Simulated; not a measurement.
A series of calculations on GaHCl$_{2}$

**1. Relaxation**

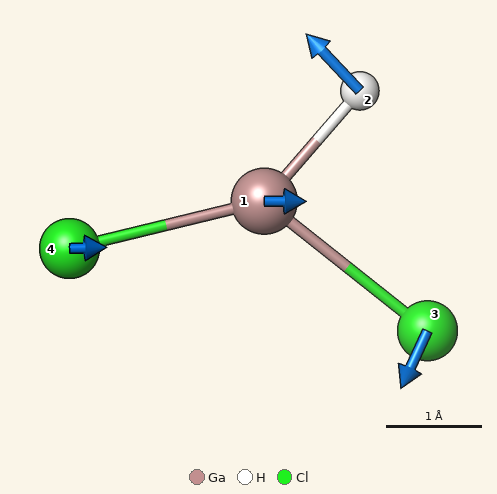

This is a relaxation of GaHCl2. The starting structure is drawn; blue arrows show the displacements, magnified 2 times. The two geometries are superimposed by the best rigid fit.

Style: ball-and-stick. Shown face on.

The run was meant to prepare an end point of a later path (reaction) calculation, from a guessed geometry; whether the relaxed structure still is that end point isn't judged here.

Method: RKS B3LYP/def2-SVP.

Input
```yaml
crystal:
  periodic: [false, false, false]
  atoms:
    - { symbol: Ga, position_ang: [0.113315, 0.0, 0.276581] }
    - { symbol: H, position_ang: [0.485849, 0.0, 1.777282] }
    - { symbol: Cl, position_ang: [2.274521, 0.0, -0.141663] }
    - { symbol: Cl, position_ang: [-1.496185, 0.0, -1.117] }
basis:
  gaussian: { orbitals: def2-SVP }
hamiltonian:
  xc: b3lyp
relax:
  f_tol: 0.03
  max_steps: 50
output:
  orbitals: {}
```

Launched with:
```bash
dft run input.yaml --threads 1 --pin off --max-ram 2048MiB --backend cpu --events-out ev --progress --plain --runs-dir out
```

Question: Describe the change and its energy.

Answer: Over 5 geometry steps the energy falls by 12.9 kcal/mol. The largest force component goes from 1.3 to 0.0042 eV/Å. H2 moves most after the best rigid fit: 0.42 Å. By element the largest moves are H 0.42 Å, Cl 0.34 Å, Ga 0.23 Å. Among the contacts that change: Ga1–Cl3 2.201 → 2.151 Å, Ga1–Cl4 2.129 → 2.152 Å, Ga1–H2 1.546 → 1.551 Å. Among the angles between lasting bonds that change: H2–Ga1–Cl3 87.0° → 122.1°, H2–Ga1–Cl4 144.8° → 122.1°, Cl3–Ga1–Cl4 128.2° → 115.8°.

**2. Relaxation**

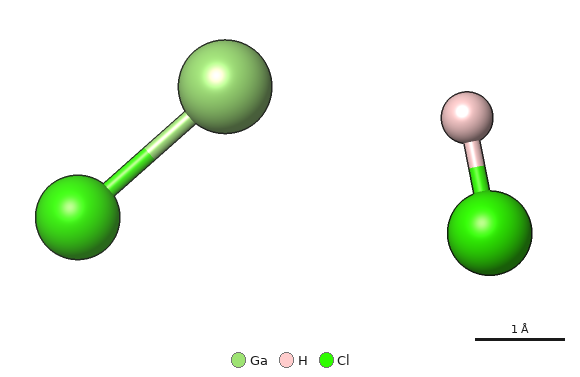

Starting structure of GaHCl₂. Style: ball-and-stick. Shown face on.

The run was meant to prepare an end point of a later path (reaction) calculation, from a guessed geometry; whether the relaxed structure still is that end point isn't judged here.

These are results of RKS B3LYP/def2-SVP, not measurements.

Input
```yaml
crystal:
  periodic: [false, false, false]
  atoms:
    - { symbol: Ga, position_ang: [-0.977088, 0.0, 0.45363] }
    - { symbol: H, position_ang: [1.590265, 0.0, 1.50167] }
    - { symbol: Cl, position_ang: [2.463169, 0.0, 0.49374] }
    - { symbol: Cl, position_ang: [-1.698846, 0.0, -1.653841] }
basis:
  gaussian: { orbitals: def2-SVP }
hamiltonian:
  xc: b3lyp
relax:
  f_tol: 0.03
  max_steps: 50
```

Run as
```bash
dft run input.yaml --threads 1 --pin off --max-ram 2048MiB --backend cpu --events-out ev --progress --plain --runs-dir out
```

### Predict the outcome.

The largest move after the best rigid fit is that of H2, 0.59 Å. Largest moves by element: H 0.59 Å, Cl 0.36 Å, Ga 0.33 Å. Near-neighbour distances that change, for instance: H2–Cl3 1.333 → 1.291 Å, Ga1–Cl4 2.228 → 2.241 Å. The energy falls by 7.45 kJ/mol in 9 accepted moves (12 points after the start). The largest force component goes from 0.82 to 0.02 eV/Å. The line search rejected the trial steps at points 2, 6, 10 of the run, counted from 0. The run took 36 s on 1 thread of Arm Neoverse V1 (shared host), peak memory 0.14 GiB.

History of the run:

| step | E − E(0), kJ/mol | largest force component, eV/Å | note |
| --- | --- | --- | --- |
| 0 | 0.00 | 0.8235 |  |
| 1 | -3.34 | 0.6509 |  |
| 2 | -3.27 | 1.1258 | rejected |
| 3 | -4.31 | 0.5139 |  |
| 4 | -5.82 | 0.0822 |  |
| 5 | -6.06 | 0.0396 |  |
| 6 | -4.84 | 1.1076 | rejected |
| 7 | -6.69 | 0.2424 |  |
| 8 | -6.73 | 0.4820 |  |
| 9 | -7.35 | 0.0345 |  |
| 10 | -7.10 | 0.0945 | rejected |
| 11 | -7.44 | 0.0347 |  |
| 12 | -7.45 | 0.0204 |  |

Final geometry:

```xyz
4

Ga   -1.3116    0.0000    0.4536
H     2.1493    0.0000    1.7020
Cl    2.1173    0.0000    0.4115
Cl   -1.5776    0.0000   -1.7718
```

The end point in the same view:

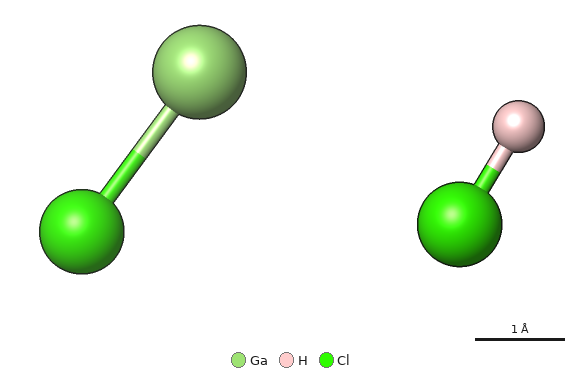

Limits of the set-up: the start holds two separate molecules, 2.8 Å apart at their closest, whose relative position is a soft coordinate and is computed without a dispersion correction.

**3. Path**

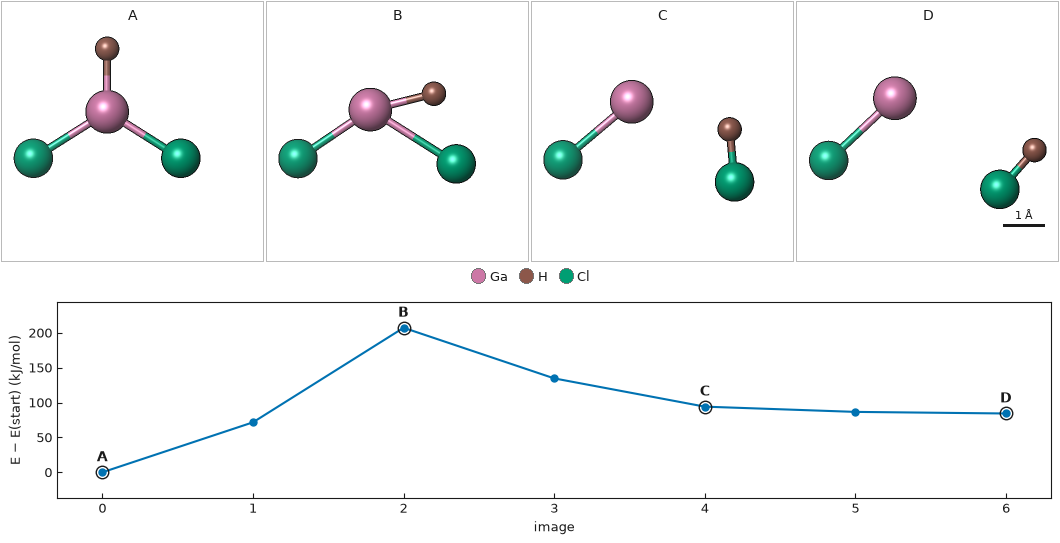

NEB run on GaHCl2. Images are numbered from 0 (start) to 6 (end). Frames A to D are images 0, 2, 4, 6. Style: ball-and-stick. Shown face on.

Level of theory: RKS B3LYP/def2-SVP. Settings: 5 movable images; climbing image; force threshold 0.03 eV/Å; iteration limit 60; starting path through a guess of the saddle point.

**Read off the barrier and say what moves.**

Forward barrier 207.2 kJ/mol, backward barrier 122.9 kJ/mol, with image 2 at the top; the reaction energy is +84.3 kJ/mol. Breaking: Cl–Ga (2.15 → 3.43 Å), Ga–H (1.55 → 3.68 Å). Forming: Cl–H (3.25 → 1.29 Å). The band converged in 10 iterations, with a climbing image at the top. At the top, the vibrational analysis gives one imaginary mode (1032i cm⁻¹), as a transition state must have.

The run took 2.5 min on 1 thread of Arm Neoverse V1, with other jobs on the host, peak memory 0.15 GiB.
